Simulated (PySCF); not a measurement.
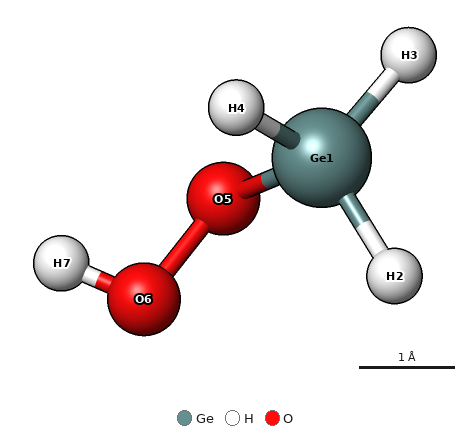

*The input geometry (ball-and-stick view, seen at a tilt; atoms are numbered from 1 in the order of the input). Sticks mark near contacts.*

Bond lengths as drawn: Ge–H 1.53 to 1.54 Å, Ge–O 1.81 Å, H–O 0.96 Å and O–O 1.44 Å.

**GeH$_{4}$O$_{2}$: frequency calculation**

The run: frequency calculation of GeH$_{4}$O$_{2}$. Method and program: RKS PBE0-D4/def2-TZVP, density fitting (PySCF 2.14.0).

The geometry comes from this level: PBE0-D4/def2-TZVP.

## The input
```python
import json, numpy as np
from pyscf import gto, scf, dft, mp, cc
EV, BOHR = 27.211386245988, 0.529177210903
mol = gto.M(atom="""
Ge -1.161928 -0.187662 -0.306138
H -0.901241 -1.435778 -1.157924
H -1.907433 -0.505459 0.996674
H -1.850074 0.916193 -1.123844
O 0.423017 0.448865 0.288126
O 1.180558 0.703091 -0.909173
H 1.367487 1.643925 -0.805922
""", basis="def2-tzvp", charge=0, spin=0, max_memory=8670, verbose=0)
def mean_field(mol, dm=None):
    mf = dft.RKS(mol, xc="pbe0").density_fit()
    mf.conv_tol = 1e-9; mf.grids.level = 4
    mf.kernel(dm0=dm)
    if not mf.converged: mf = mf.newton().run(mf.mo_coeff, mf.mo_occ)
    assert mf.converged
    return mf
def d4(mol):
    from pyscf.dispersion.dftd4 import DFTD4Dispersion
    real = gto.M(atom=[(mol.atom_pure_symbol(i), mol.atom_coord(i)) for i in range(7)], unit='B', charge=mol.charge, spin=None, basis='def2-svp', verbose=0)
    r = DFTD4Dispersion(real, xc="pbe0", atm=True).get_dispersion(grad=True); return r["energy"], r["gradient"]
def energy_and_gradient(mol, dm=None):
    mf = mean_field(mol, dm); e, g = d4(mol)
    return mf, (mf.e_tot + e) * EV, (mf.nuc_grad_method().kernel()[:7] + g) * EV / BOHR
out = {}
from pyscf.hessian import thermo
mf = mean_field(mol); n = mol.natm; h = mf.Hessian().kernel(); x0 = mol.atom_coords()
for i in range(n):
    for a in range(3):
        g = []
        for s in (1, -1):
            x = x0.copy(); x[i, a] += s * 0.005; g.append(d4(mol.set_geom_(x, unit='B', inplace=False))[1])
        h[i, :, a, :] += (g[0] - g[1]) / 0.01
for i in range(n): h[i, i] -= h[i].sum(0)  # translational sum rule: the analytic Hessian lacks the grid's response
w = thermo.harmonic_analysis(mol, h, imaginary_freq=False)['freq_wavenumber']; r = w[w > 0] * 1.239842e-4; T = [298.15, 498.15, 698.15, 898.15]
print("Vibrations: " + " ".join(f"{a:.2f}" for a in w) + f" cm⁻¹, zero-point energy {r.sum() / 2:.6f} eV")
A = [r.sum() / 2 + 8.617333e-5 * t * np.log(1 - np.exp(-r / 8.617333e-5 / t)).sum() for t in T]
out.update(energy=(mf.e_tot + d4(mol)[0]) * EV, converged=True, hessian=(h.transpose(0, 2, 1, 3).reshape(3 * n, -1) * EV / BOHR**2).round(5).tolist(), temperatures=T, free_energy=A)
out['s2'] = mf.spin_square()[0]; out['nelec'] = mol.nelec
print(f"Total energy {out['energy']:.6f} eV, <S^2> {out['s2']:.4f}")
json.dump(out, open("out.json", "w"), default=float)
```

Hardware: 4 threads of Arm Neoverse V2, 23 GiB of memory available, shared host.

Run as:
```bash
OMP_NUM_THREADS=4 python run.py
```

## Output
```
Vibrations: 165.91 213.65 243.14 585.61 620.32 694.17 843.24 857.73 880.67 989.31 1373.82 2160.87 2175.62 2184.00 3811.52 cm⁻¹, zero-point energy 1.103433 eV
Total energy -60665.211117 eV, <S^2> 0.0000
```

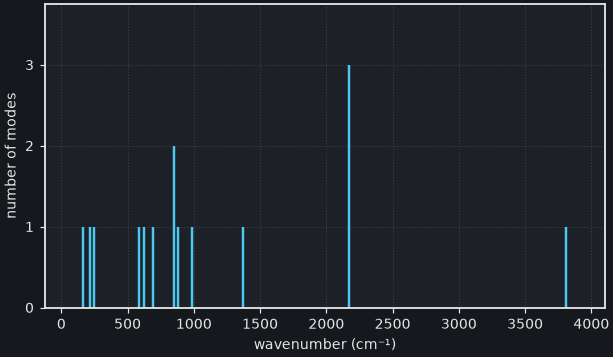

*Harmonic vibrational wavenumbers from the force constants; neighbouring modes closer than 17 cm⁻¹ are counted in one stick.*

15 modes from 166 to 3812 cm⁻¹, none imaginary.

## Results in brief

| quantity | value |
| --- | --- |
| outcome | converged |
| total energy | −60665.2111 eV |
| wall time | 1.9 min (CPU time 6.9 min) |
| peak memory | 1.8 GiB |
